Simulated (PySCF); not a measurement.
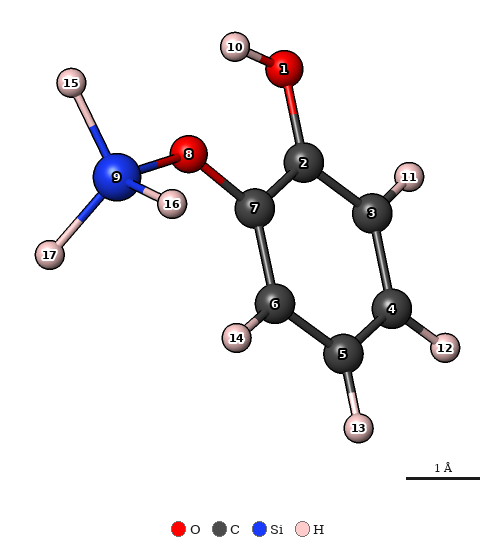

Figure 1. The structure (ball-and-stick view, seen at an oblique angle; atoms are numbered from 1 in the order of the input). Bond lengths as drawn: C–C 1.38 to 1.40 Å, C–H 1.08 Å, C–O 1.36 Å, H–O 0.97 Å, H–Si 1.45 to 1.46 Å and O–Si 1.63 Å.

Excited-state calculation, with input and output: C6H8O2Si

C6H8O2Si, SMILES Oc1ccccc1O[SiH3], computed with TDDFT B97-2/6-311G**, vertical, gas phase, core orbitals frozen in the response (PySCF 2.14.0).

The geometry comes from this level: GFN2-xTB. It belongs to a series of runs on one base structure; here: B97-2/6-311G**; 12 states; grid level 3.

Log
```
coarse grid: 15272 points
cycle   1  E = -673.2460913488  dE =  1.633e+00  |g| = 8.663e-01  |ddm| = 3.854e+00
cycle   2  E = -673.0981607805  dE =  1.479e-01  |g| = 1.254e+00  |ddm| = 2.094e+00
cycle   3  E = -673.3791795270  dE = -2.810e-01  |g| = 1.350e-01  |ddm| = 1.388e+00
cycle   4  E = -673.3827675194  dE = -3.588e-03  |g| = 4.710e-02  |ddm| = 1.379e-01
cycle   5  E = -673.3832629410  dE = -4.954e-04  |g| = 1.495e-02  |ddm| = 4.593e-02
cycle   6  E = -673.3833116806  dE = -4.874e-05  |g| = 6.129e-03  |ddm| = 1.757e-02
cycle   7  E = -673.3833218293  dE = -1.015e-05  |g| = 1.038e-03  |ddm| = 6.248e-03
cycle   8  E = -673.3833220709  dE = -2.415e-07  |g| = 3.968e-04  |ddm| = 1.087e-03
final grid: 210520 points
cycle   9  E = -673.3909750399  dE = -8.493e-05  |g| = 4.197e-03  |ddm| = 4.046e-02
cycle  10  E = -673.3909723748  dE =  2.665e-06  |g| = 5.022e-03  |ddm| = 6.977e-03
cycle  11  E = -673.3909767345  dE = -4.360e-06  |g| = 1.329e-03  |ddm| = 5.022e-03
cycle  12  E = -673.3909770914  dE = -3.568e-07  |g| = 3.844e-04  |ddm| = 1.330e-03
cycle  13  E = -673.3909771272  dE = -3.585e-08  |g| = 7.862e-05  |ddm| = 3.537e-04
cycle  14  E = -673.3909771286  dE = -1.350e-09  |g| = 2.758e-05  |ddm| = 8.292e-05
cycle  15  E = -673.3909771288  dE = -1.864e-10  |g| = 5.224e-06  |ddm| = 2.626e-05
```

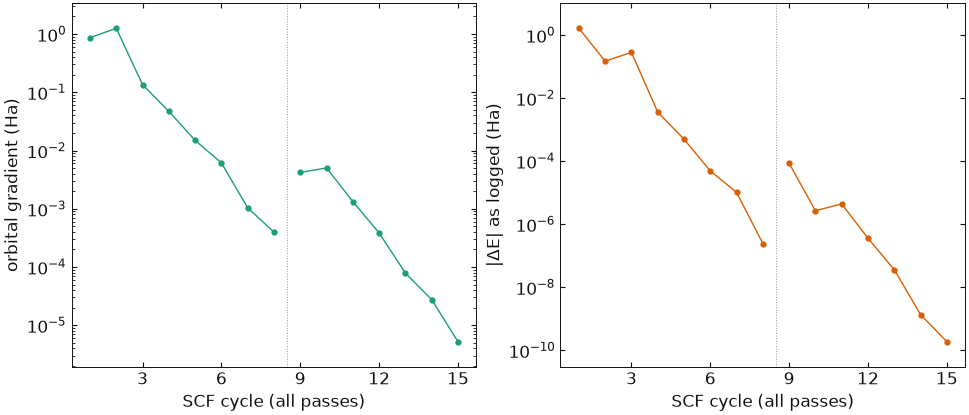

Figure 2. Convergence of the self-consistent field: orbital gradient and size of the energy change against the SCF cycle. The dotted line marks the change from a coarse to the final integration grid. The first 8 cycles use a coarse grid, the final grid takes over at cycle 9, and the field converges after 15 cycles in all.

```
converged SCF energy = -673.3909771288

Static polarisability (au): isotropic 90.281, principal 52.145 99.613 119.085

Singlet excitations
state   eV       nm        f      main configurations
  1   5.1005    243.1   0.00004   H->L 0.98
  2   5.1257    241.9   0.06129   H->L+1 0.80, H-1->L+2 0.20
  3   5.8510    211.9   0.06207   H->L+2 0.73, H-1->L+1 0.26
  4   5.9732    207.6   0.00047   H-1->L 0.98
  5   6.2623    198.0   0.00026   H->L+3 0.97
  6   6.7569    183.5   0.38333   H-1->L+1 0.47, H-1->L+2 0.20, H->L+2 0.12
  7   6.8584    180.8   0.50338   H-1->L+2 0.42, H-1->L+1 0.23, H->L+2 0.12
  8   6.8971    179.8   0.00101   H->L+4 0.95
  9   7.0266    176.4   0.00134   H-1->L+3 0.80, H->L+6 0.15
 10   7.1477    173.5   0.00522   H->L+6 0.59, H-1->L+3 0.16, H->L+7 0.15
 11   7.1515    173.4   0.06520   H->L+5 0.75, H-1->L+2 0.11
 12   7.1768    172.8   0.00476   H->L+7 0.78, H->L+6 0.17

Triplet excitations (Tamm-Dancoff, eV): 4.1349 4.2416 4.7448 5.0493 5.4300
```

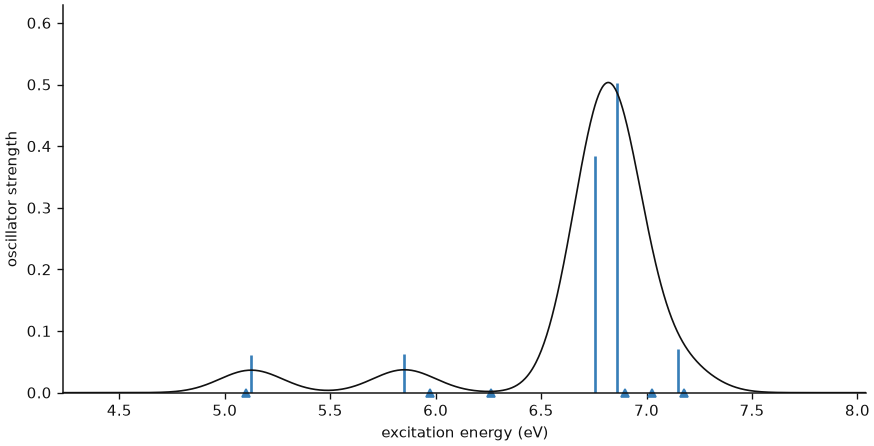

Figure 3. Computed excitations as sticks (degenerate states added up, dark ones marked on the axis), with a Gaussian envelope of 0.35 eV full width at half maximum, scaled to the tallest. Of the 12 states the lowest lies at 5.10 eV (f = 0.000); the strongest line is at 6.86 eV, or 181 nm (f = 0.503).

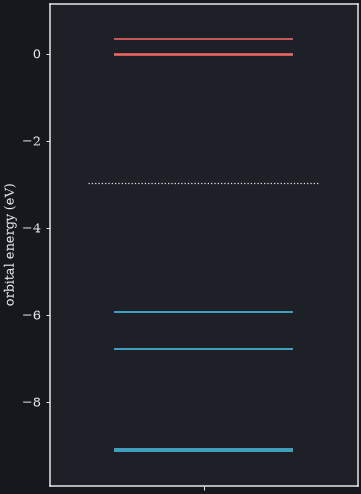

Figure 4. Orbital energies near the frontier; the dotted line parts filled from empty levels, and levels within 0.02 eV of each other stand side by side. Highest filled −5.94 eV, lowest empty −0.02 eV, 5.92 eV apart.

This output came from the following input.

The input
```
{"job": {"kind": "uv", "xc": "B97-2", "basis": "6-311G**", "nstates": 12, "ntriplets": 5, "tda": false, "grid": 3}, "charge": 0, "multiplicity": 1}
O     -0.095184     2.536017     0.068548
C     -0.609259     1.288181    -0.078273
C     -1.956756     1.115343    -0.354304
C     -2.476762    -0.158673    -0.501969
C     -1.656783    -1.265409    -0.376333
C     -0.308720    -1.103314    -0.101527
C      0.221163     0.164693     0.048432
O      1.532315     0.410635     0.319299
Si     2.817255    -0.563258     0.544586
H      0.850547     2.443790     0.256077
H     -2.578118     1.991277    -0.448839
H     -3.527089    -0.284290    -0.716018
H     -2.061173    -2.259437    -0.490906
H      0.344035    -1.956988    -0.000919
H      3.816591     0.467756     0.779581
H      3.075687    -1.368217    -0.649550
H      2.605253    -1.446078     1.692207
```

The first line tells a small driver script what to run in PySCF; the rest is the geometry in Å.

Launch command:
```bash
OMP_NUM_THREADS=1 python <driver script> task.json out
```

Results in brief

| quantity | value |
| --- | --- |
| outcome | converged |
| total energy | −673.390977 hartree |
| HOMO | −5.94 eV |
| LUMO | −0.02 eV |
| dipole moment | 2.09 D |
| mean polarisability | 90.28 a.u. |
| lowest singlet excitation | 5.10 eV |
| hardware | 1 CPU thread, shared host |
| wall time | 50 s |
| peak memory | 0.95 GiB |

Settings noted for this run: B97-2/6-311G**; 12 states; grid level 3.

Hardware used: one thread of Intel Xeon Platinum 8488C. The machine was shared with other jobs.
